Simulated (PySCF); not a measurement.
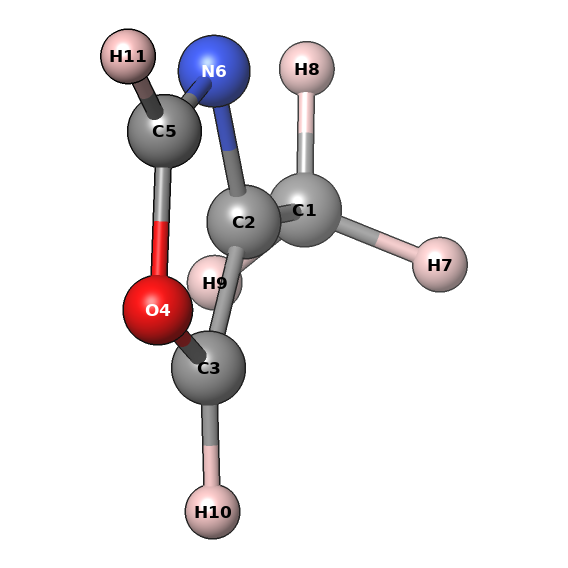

C1 lies behind C2. The molecule seen a little off the C2–C1 bond, C2 in front. Depth is shown by fading: the farther an atom, the more it takes the colour of the background. Computed geometry: PBE0-D3(BJ)/def2-SVP optimisation. No frequency run is at hand to confirm it as a minimum.

Question: What is the torsion angle N6–C2–C1–H7? The sign is positive where the front bond must turn clockwise to cover the back bond.

Answer: 114°, anticlinal.

Time and hardware: the PBE0-D3(BJ)/def2-SVP geometry optimisation behind this (11 atoms in its input) took 33 s (wall time) on one thread of Arm Neoverse V1, with a peak memory of 0.44 GiB. The host was shared with other jobs.
